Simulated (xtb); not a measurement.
C7H13ClO2: geometry relaxation (part 1 of 4)

The run: geometry relaxation of C7H13ClO2. Method and program: GFN2-xTB (xtb 6.7.1 later snapshot).

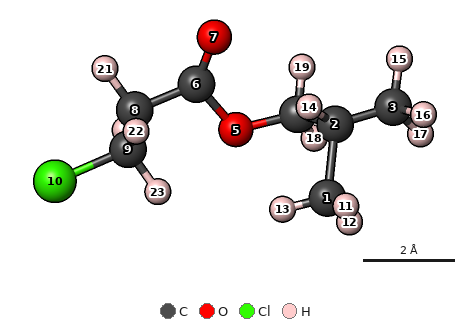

*The input geometry (ball-and-stick view, seen at a tilt; atoms are numbered from 1 in the order of the input).*

Bond lengths as drawn: C–C 1.34 to 1.67 Å, C–Cl 1.76 Å, C–H 1.01 to 1.23 Å and C–O 1.22 to 1.45 Å.

## The input (struc.tmol)
```
$coord
     -0.997473037622     -3.428189957206     -1.959834963849  c
     -0.106958498654     -0.607584743590     -3.081122857157  c
     -0.339243633893     -0.410750870449     -5.598578205861  c
     -1.713641444333      1.331009698619     -1.646764036783  c
     -1.536422928366      1.313491937444      1.007583072389  o
      0.596888893724      2.664098095975      2.065319476126  c
      2.273321630664      3.627291501697      0.804494205776  o
      0.596605434806      2.256181814713      4.831084837606  c
      1.707783293347     -0.177520872147      5.500444728209  c
      1.639942125473     -0.685932788717      8.793065733235  cl
      0.217526374206     -4.789076225855     -2.640514313940  h
     -2.945383829625     -3.663423065200     -2.552415282010  h
     -1.005598859958     -3.368153358227     -0.033353666100  h
      1.842766430429     -0.636799909476     -2.252062211762  h
      0.533072842496      1.240661892601     -6.389579767107  h
      0.953140062739     -1.949989490740     -6.767978526302  h
     -2.221410854020     -0.887169723728     -6.373989526579  h
     -3.603613233355      1.141885908066     -2.009799322584  h
     -0.952781014775      3.029419950388     -2.338951818972  h
     -1.185992115815      2.522576506502      5.471607507548  h
      1.974896081063      3.756699946711      5.559385286037  h
      3.523488845671     -0.543825384145      4.944014870813  h
      0.508657580966     -1.830653285970      4.777889047198  h
$end
```

## File .CHRG
```
0
```

## File .UHF
```
0
```

## File detailed.inp
```
$opt
   engine=lbfgs
$end
```

Launch command:
```bash
xtb struc.tmol --input detailed.inp --opt normal > xtb.out 2> xtb.err
```

## Output
```
* xtb version 6.7.1
   ID    Z sym.   atoms
    1    6 c      1-4, 6, 8, 9
    2    8 o      5, 7
    3   17 cl     10
    4    1 h      11-23

           -------------------------------------------------
          |                Calculation Setup                |
           -------------------------------------------------

          program call               : xtb struc.tmol --input detailed.inp --opt normal
          coordinate file            : struc.tmol
          omp threads                :                     1

           -------------------------------------------------
          |                 G F N 2 - x T B                 |
           -------------------------------------------------

      * Hamiltonian:
        H0-scaling (s, p, d)           1.850000    2.230000    2.230000
        zeta-weighting                 0.500000
      * Dispersion:
        s8                             2.700000
        a1                             0.520000
        a2                             5.000000
        s9                             5.000000
      * Repulsion:
        kExp                           1.500000    1.000000
        rExp                           1.000000
      * Coulomb:
        alpha                          2.000000
        third order                    shell-resolved
        anisotropic                    true
        a3                             3.000000
        a5                             4.000000
        cn-shift                       1.200000
        cn-exp                         4.000000
        max-rad                        5.000000

          ...................................................
          :                      SETUP                      :
          :.................................................:
          :  # basis functions                  59          :
          :  # atomic orbitals                  58          :
          :  # shells                           34          :
          :  # electrons                        60          :
          :  max. iterations                   250          :
          :  Hamiltonian                  GFN2-xTB          :
          :  restarted?                      false          :
          :  GBSA solvation                  false          :
          :  PC potential                    false          :
          :  electronic temp.          300.0000000     K    :
          :  accuracy                    1.0000000          :
          :  -> integral cutoff          0.2500000E+02      :
          :  -> integral neglect         0.1000000E-07      :
          :  -> SCF convergence          0.1000000E-05 Eh   :
          :  -> wf. convergence          0.1000000E-03 e    :
          :  Broyden damping             0.4000000          :
          :  net charge                          0          :
          :  unpaired electrons                  0          :
          ...................................................

 iter      E             dE          RMSdq      gap      omega  full diag
   1    -34.5484855 -0.345485E+02  0.428E+00    5.28       0.0  T
   2    -34.6384972 -0.900118E-01  0.237E+00    4.04       1.0  T
   3    -34.6453316 -0.683437E-02  0.134E+00    4.29       1.0  T
   4    -34.6502439 -0.491233E-02  0.216E-01    3.82       1.0  T
   5    -34.6508197 -0.575767E-03  0.109E-01    3.91       1.0  T
   6    -34.6508593 -0.395902E-04  0.708E-02    3.92       1.0  T
   7    -34.6508842 -0.248689E-04  0.418E-02    3.93       1.0  T
   8    -34.6508967 -0.125642E-04  0.293E-02    3.92       1.0  T
   9    -34.6509055 -0.878546E-05  0.149E-02    3.91       1.4  T
  10    -34.6509078 -0.224919E-05  0.406E-03    3.91       5.1  T
  11    -34.6509079 -0.928916E-07  0.175E-03    3.92      11.9  T
  12    -34.6509079 -0.949128E-08  0.676E-04    3.92      30.9  T
  13    -34.6509079 -0.180575E-08  0.400E-04    3.92      52.1  T

   *** convergence criteria satisfied after 13 iterations ***

         #    Occupation            Energy/Eh            Energy/eV
      -------------------------------------------------------------
         1        2.0000           -1.0604491             -28.8563
       ...           ...                  ...                  ...
        24        2.0000           -0.4654363             -12.6652
        25        2.0000           -0.4579875             -12.4625
        26        2.0000           -0.4429280             -12.0527
        27        2.0000           -0.4257883             -11.5863
        28        2.0000           -0.4245079             -11.5514
        29        2.0000           -0.4195285             -11.4160
        30        2.0000           -0.4169311             -11.3453 (HOMO)
        31                         -0.2730189              -7.4292 (LUMO)
        32                         -0.1597269              -4.3464
        33                         -0.0532414              -1.4488
        34                         -0.0235870              -0.6418
        35                         -0.0044637              -0.1215
       ...                                ...                  ...
        58                          0.5740289              15.6201
      -------------------------------------------------------------
                  HL-Gap            0.1439121 Eh            3.9160 eV
             Fermi-level           -0.3449750 Eh           -9.3872 eV

 SCC (total)                   0 d,  0 h,  0 min,  0.017 sec
 SCC setup                      ...        0 min,  0.000 sec (  0.678%)
 Dispersion                     ...        0 min,  0.000 sec (  0.748%)
 classical contributions        ...        0 min,  0.000 sec (  0.144%)
 integral evaluation            ...        0 min,  0.002 sec ( 12.577%)
 iterations                     ...        0 min,  0.010 sec ( 57.643%)
 molecular gradient             ...        0 min,  0.005 sec ( 27.485%)
 printout                       ...        0 min,  0.000 sec (  0.621%)

         :::::::::::::::::::::::::::::::::::::::::::::::::::::
         ::                     SUMMARY                     ::
         :::::::::::::::::::::::::::::::::::::::::::::::::::::
         :: total energy             -34.239882603159 Eh    ::
         :: gradient norm              0.345634226599 Eh/a0 ::
         :: HOMO-LUMO gap              3.916048455556 eV    ::
         ::.................................................::
         :: SCC energy               -34.650829737488 Eh    ::
         :: -> isotropic ES            0.048818174730 Eh    ::
         :: -> anisotropic ES          0.002562833410 Eh    ::
         :: -> anisotropic XC          0.008675576282 Eh    ::
         :: -> dispersion             -0.016290728133 Eh    ::
         :: repulsion energy           0.410947134329 Eh    ::
         :: add. restraining           0.000000000000 Eh    ::
         :: total charge               0.000000000000 e     ::
         :::::::::::::::::::::::::::::::::::::::::::::::::::::

      -----------------------------------------------------------
     |                       L-ANC optimizer                     |
      -----------------------------------------------------------
          low memory version by Sebastian Ehlert

          ...................................................
          :                      SETUP                      :
          :.................................................:
          :   energy convergence        0.5000000E-05 Eh    :
          :   grad. convergence         0.1000000E-02 Eh/a0 :
          :   optimization log               true           :
          :   writing optlog all                1     steps :
          :   Hessian reset                    20     steps :
          :   maximium step len.        1.0000000     a0    :
          :   LBFGS images                     20           :
          ...................................................
 * calculating model hessian...
Using Lindh-Hessian (1995)
 Shifting diagonal of input Hessian by    1.0000000000000000E-002
 Lowest  eigenvalues of input Hessian
    0.000000    0.000000    0.000000    0.000000    0.000000    0.000000
    0.010793    0.011066    0.012468    0.014768    0.016963    0.018042
    0.020240    0.021719    0.022444    0.028298    0.031001    0.034393
 Highest eigenvalues
    1.377954    1.428866    1.535466    1.622575    1.818022    2.193516

........................................................................
.............................. CYCLE    1 ..............................
........................................................................

 iter      E             dE          RMSdq      gap      omega  full diag
   1    -34.6676795 -0.346677E+02  0.430E-01    4.50       0.0  T
   2    -34.6682915 -0.612013E-03  0.257E-01    4.42       1.0  T
   3    -34.6683121 -0.205414E-04  0.122E-01    4.45       1.0  T
   4    -34.6683586 -0.465267E-04  0.206E-02    4.41       1.0  T
   5    -34.6683625 -0.388345E-05  0.137E-02    4.42       1.5  T
   6    -34.6683634 -0.922501E-06  0.899E-03    4.42       2.3  T
   7    -34.6683640 -0.564651E-06  0.634E-03    4.42       3.3  T
   8    -34.6683644 -0.416472E-06  0.281E-03    4.42       7.4  T
   9    -34.6683645 -0.683987E-07  0.114E-03    4.42      18.3  T
  10    -34.6683645 -0.687954E-08  0.435E-04    4.42      47.9  T
  11    -34.6683645 -0.753836E-09  0.267E-04    4.42      78.0  T
     SCC iter.                  ...        0 min,  0.007 sec
     gradient                   ...        0 min,  0.005 sec
 * total energy  :   -34.3062502 Eh     change       -0.6636758E-01 Eh
   gradient norm :     0.1416734 Eh/a0  converged?    E=F G=F D=F
   step length   :     0.3442217 a0

........................................................................
.............................. CYCLE    2 ..............................
........................................................................

 iter      E             dE          RMSdq      gap      omega  full diag
   1    -34.6782411 -0.346782E+02  0.379E-01    4.76       0.0  T
   2    -34.6789374 -0.696207E-03  0.221E-01    4.73       1.0  T
   3    -34.6789649 -0.275024E-04  0.112E-01    4.75       1.0  T
   4    -34.6789840 -0.191721E-04  0.218E-02    4.72       1.0  T
   5    -34.6789889 -0.491841E-05  0.130E-02    4.73       1.6  T
   6    -34.6789900 -0.101481E-05  0.862E-03    4.73       2.4  T
   7    -34.6789907 -0.717266E-06  0.503E-03    4.73       4.1  T
   8    -34.6789909 -0.241423E-06  0.174E-03    4.73      12.0  T
   9    -34.6789909 -0.184101E-07  0.941E-04    4.73      22.1  T
  10    -34.6789909 -0.404160E-08  0.304E-04    4.73      68.6  T
     SCC iter.                  ...        0 min,  0.006 sec
     gradient                   ...        0 min,  0.004 sec
 * total energy  :   -34.3212903 Eh     change       -0.1504015E-01 Eh
   gradient norm :     0.0359121 Eh/a0  converged?    E=F G=F D=F
   step length   :     0.2997914 a0

........................................................................
.............................. CYCLE    3 ..............................
........................................................................

 iter      E             dE          RMSdq      gap      omega  full diag
   1    -34.6724816 -0.346725E+02  0.866E-02    4.69       0.0  T
   2    -34.6725044 -0.227674E-04  0.508E-02    4.71       1.0  T
   3    -34.6725047 -0.306771E-06  0.185E-02    4.71       1.1  T
   4    -34.6725050 -0.317581E-06  0.310E-03    4.71       6.7  T
   5    -34.6725051 -0.845248E-07  0.140E-03    4.71      14.9  T
   6    -34.6725051 -0.394610E-08  0.633E-04    4.71      32.9  T
   7    -34.6725051 -0.180685E-08  0.418E-04    4.71      49.9  T
     SCC iter.                  ...        0 min,  0.005 sec
     gradient                   ...        0 min,  0.004 sec
 * total energy  :   -34.3222210 Eh     change       -0.9306809E-03 Eh
   gradient norm :     0.0134020 Eh/a0  converged?    E=F G=F D=F
   step length   :     0.1132327 a0

........................................................................
.............................. CYCLE    4 ..............................
........................................................................

 iter      E             dE          RMSdq      gap      omega  full diag
   1    -34.6733246 -0.346733E+02  0.396E-02    4.72       0.0  T
   2    -34.6733273 -0.274888E-05  0.234E-02    4.72       1.0  T
   3    -34.6733272  0.959068E-07  0.793E-03    4.72       2.6  T
   4    -34.6733276 -0.333844E-06  0.128E-03    4.72      16.3  T
   5    -34.6733276 -0.163395E-07  0.594E-04    4.72      35.1  T
   6    -34.6733276 -0.683961E-09  0.272E-04    4.72      76.6  T
     SCC iter.                  ...        0 min,  0.004 sec
     gradient                   ...        0 min,  0.004 sec
 * total energy  :   -34.3223780 Eh     change       -0.1569462E-03 Eh
   gradient norm :     0.0057925 Eh/a0  converged?    E=F G=F D=F
   step length   :     0.0523071 a0

........................................................................
.............................. CYCLE    5 ..............................
........................................................................
```

Cost: the xtb run behind this (23 atoms in its input) needed 0.13 s of wall time on one thread of Arm Neoverse V1. The host was shared with other jobs.
